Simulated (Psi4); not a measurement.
**Excited-state calculation, with input and output: SiH₂SF**

SiH₂SF, multiplicity 2, SMILES F[SiH2][S], computed with EOM-CCSD/DZVP, UHF (Psi4 1.11).

The run did not end well. The geometry comes from this level: PBE0-D4/def2-TZVP.

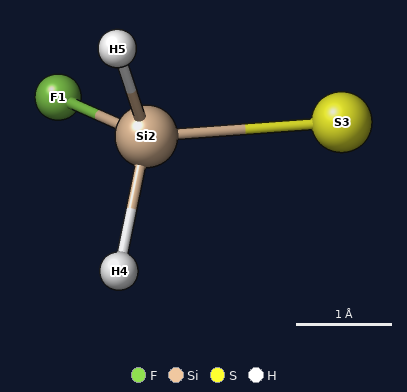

Figure 1. The structure as given in the input (ball-and-stick view, seen at a tilt; atoms are numbered from 1 in the order of the input). Bond lengths as drawn: F–Si 1.60 Å, H–Si 1.48 Å and S–Si 2.10 Å.

Input file (calc.in):
```
memory 1600 MB

molecule system {
  0 2
  F
  Si 1 1.595634
  S 2 2.098544 1 114.00783
  H 2 1.481782 1 107.41437 3 -118.89787
  H 2 1.481723 4 113.30063 1 118.46431
  symmetry c1
  no_reorient
  no_com
}

set basis DZVP
set reference uhf
set freeze_core true
set scf_type pk
set roots_per_irrep [2]
set diis false
set scf_initial_accelerator none
set guess core
set maxiter 50

energy('eom-ccsd')
```

Launched with:
```bash
psi4 calc.in calc.out -n 1
```

The program's output:
```
Psi4 1.11 release

   => Loading Basis Set <=

    Name: DZVP
    Role: ORBITAL
    Keyword: BASIS

         ---------------------------------------------------------
                                   SCF
                              UHF Reference
                        1 Threads,   1525 MiB Core
         ---------------------------------------------------------

  ==> Geometry <==

    Molecular point group: c1
    Full point group: C1

    Geometry (in Angstrom), charge = 0, multiplicity = 2:

       Center              X                  Y                   Z               Mass
    ------------   -----------------  -----------------  -----------------  -----------------
         F            0.000001501115     0.740005908200    -1.569420442364    18.998403162730
         SI           0.000001501115     0.740005908200     0.026213557636    27.976926534650
         S            0.000001501115    -1.176992766585     0.880030283174    31.972071174400
         H           -1.237812521426     1.423255921463     0.469681437535     1.007825032230
         H            1.237694932460     1.423344329170     0.469684662849     1.007825032230

  Running in c1 symmetry.

  Rotational constants: A =      0.73787  B =      0.13023  C =      0.11537 [cm^-1]
  Rotational constants: A =  22120.75179  B =   3904.11635  C =   3458.70423 [MHz]
  Nuclear repulsion =  142.643692363830155

  Charge       = 0
  Multiplicity = 2
  Electrons    = 41
  Nalpha       = 21
  Nbeta        = 20

  ==> Algorithm <==

  SCF Algorithm Type is PK.
  DIIS disabled.
  MOM disabled.
  Fractional occupation disabled.
  Guess Type is CORE.
  Energy threshold   = 1.00e-08
  Density threshold  = 1.00e-08
  Integral threshold = 1.00e-12

  ==> Primary Basis <==

  Basis Set: DZVP
    Blend: DZVP
    Number of shells: 26
    Number of basis functions: 54
    Number of Cartesian functions: 57
    Spherical Harmonics?: true
    Max angular momentum: 2

  ==> Integral Setup <==

  Using in-core PK algorithm.
   Calculation information:
      Number of atoms:                   5
      Number of AO shells:              26
      Number of primitives:             67
      Number of atomic orbitals:        57
      Number of basis functions:        54

      Integral cutoff                 1.00e-12
      Number of threads:                 1

  Performing in-core PK
  Using 2206710 doubles for integral storage.
  We computed 57384 shell quartets total.
  Whereas there are 61776 unique shell quartets.

  ==> DiskJK: Disk-Based J/K Matrices <==

    J tasked:                  Yes
    K tasked:                  Yes
    wK tasked:                  No
    Memory [MiB]:             1144
    Schwarz Cutoff:          1E-12

  Minimum eigenvalue in the overlap matrix is 1.7784723342E-02.
  Reciprocal condition number of the overlap matrix is 4.5584459445E-03.
    Using symmetric orthogonalization.

  ==> Pre-Iterations <==

  SCF Guess: Core (One-Electron) Hamiltonian.

   -------------------------------------------------------
    Irrep   Nso     Nmo     Nalpha   Nbeta   Ndocc  Nsocc
   -------------------------------------------------------
     A         54      54      21      20      20       1
   -------------------------------------------------------
    Total      54      54      21      20      20       1
   -------------------------------------------------------

  ==> Iterations <==

                        Total Energy        Delta E     RMS |[F,P]|

   @UHF iter   1:  -772.32408708441471   -7.72324e+02   7.25901e-02
   @UHF iter   2:  -768.83414209186151    3.48994e+00   6.27813e-02
   @UHF iter   3:  -773.26365311794518   -4.42951e+00   7.22388e-02
   @UHF iter   4:  -760.05045066429750    1.32132e+01   4.58339e-02
   @UHF iter   5:  -734.18535821779074    2.58651e+01   1.16630e-01
   @UHF iter   6:  -725.87189389201581    8.31346e+00   9.02705e-02
   @UHF iter   7:  -610.51750334377778    1.15354e+02   1.60377e-01
   @UHF iter   8:  -716.86593223331954   -1.06348e+02   5.19009e-02
   @UHF iter   9:  -612.05371320927009    1.04812e+02   1.63802e-01
   @UHF iter  10:  -716.81405476892610   -1.04760e+02   5.25350e-02
   @UHF iter  11:  -612.08385922475304    1.04730e+02   1.63831e-01
   @UHF iter  12:  -716.81260100991040   -1.04729e+02   5.25563e-02
   @UHF iter  13:  -612.08468927800095    1.04728e+02   1.63831e-01
   @UHF iter  14:  -716.81255701373391   -1.04728e+02   5.25570e-02
   @UHF iter  15:  -612.08471434829755    1.04728e+02   1.63831e-01
   @UHF iter  16:  -716.81255562808201   -1.04728e+02   5.25570e-02
   @UHF iter  17:  -612.08471513711288    1.04728e+02   1.63831e-01
   @UHF iter  18:  -716.81255558347277   -1.04728e+02   5.25570e-02
   @UHF iter  19:  -612.08471516247812    1.04728e+02   1.63831e-01
   @UHF iter  20:  -716.81255558201917   -1.04728e+02   5.25570e-02
   @UHF iter  21:  -612.08471516330349    1.04728e+02   1.63831e-01
   @UHF iter  22:  -716.81255558197188   -1.04728e+02   5.25570e-02
   @UHF iter  23:  -612.08471516332986    1.04728e+02   1.63831e-01
   @UHF iter  24:  -716.81255558197029   -1.04728e+02   5.25570e-02
   @UHF iter  25:  -612.08471516333134    1.04728e+02   1.63831e-01
   @UHF iter  26:  -716.81255558197063   -1.04728e+02   5.25570e-02
   @UHF iter  27:  -612.08471516333077    1.04728e+02   1.63831e-01
   @UHF iter  28:  -716.81255558197063   -1.04728e+02   5.25570e-02
   @UHF iter  29:  -612.08471516333054    1.04728e+02   1.63831e-01
   @UHF iter  30:  -716.81255558197063   -1.04728e+02   5.25570e-02
   @UHF iter  31:  -612.08471516333123    1.04728e+02   1.63831e-01
   @UHF iter  32:  -716.81255558197063   -1.04728e+02   5.25570e-02
   @UHF iter  33:  -612.08471516333066    1.04728e+02   1.63831e-01
   @UHF iter  34:  -716.81255558197063   -1.04728e+02   5.25570e-02
   @UHF iter  35:  -612.08471516333077    1.04728e+02   1.63831e-01
   @UHF iter  36:  -716.81255558196972   -1.04728e+02   5.25570e-02
   @UHF iter  37:  -612.08471516333100    1.04728e+02   1.63831e-01
   @UHF iter  38:  -716.81255558197063   -1.04728e+02   5.25570e-02
   @UHF iter  39:  -612.08471516333145    1.04728e+02   1.63831e-01
   @UHF iter  40:  -716.81255558197017   -1.04728e+02   5.25570e-02
   @UHF iter  41:  -612.08471516333077    1.04728e+02   1.63831e-01
   @UHF iter  42:  -716.81255558197029   -1.04728e+02   5.25570e-02
   @UHF iter  43:  -612.08471516333077    1.04728e+02   1.63831e-01
   @UHF iter  44:  -716.81255558197017   -1.04728e+02   5.25570e-02
   @UHF iter  45:  -612.08471516333054    1.04728e+02   1.63831e-01
   @UHF iter  46:  -716.81255558196995   -1.04728e+02   5.25570e-02
   @UHF iter  47:  -612.08471516333134    1.04728e+02   1.63831e-01
   @UHF iter  48:  -716.81255558197063   -1.04728e+02   5.25570e-02
   @UHF iter  49:  -612.08471516333066    1.04728e+02   1.63831e-01
   @UHF iter  50:  -716.81255558196983   -1.04728e+02   5.25570e-02

PsiException: Could not converge SCF iterations in 50 iterations.

  Failed to converge.

psi4.driver.p4util.exceptions.SCFConvergenceError: Could not converge SCF iterations in 50 iterations.

Printing out the relevant lines from the Psithon --> Python processed input file:
    core.set_global_option("ROOTS_PER_IRREP", [2])
    core.set_global_option("DIIS", "false")
    core.set_global_option("SCF_INITIAL_ACCELERATOR", "none")
    core.set_global_option("GUESS", "core")
    core.set_global_option("MAXITER", 50)
--> energy('eom-ccsd')

!------------------------------------------------------!
!                                                      !
!  Could not converge SCF iterations in 50 iterations. !
!                                                      !
!------------------------------------------------------!

    Psi4 run time: 0:00:01.17
```

What the run reported:

- outcome: not converged
- hardware: 1 thread of Intel Xeon (Granite Rapids), 192 GiB of memory available, shared host
- wall time: 2.1 s
- peak memory: 0.17 GiB

Some settings of this run were drawn to be unusual or wrong (diis set to false; scf_initial_accelerator set to none; guess set to core; maxiter set to 50). The run did not converge: “Could not converge SCF iterations in 50 iterations.” Its last values are not results.
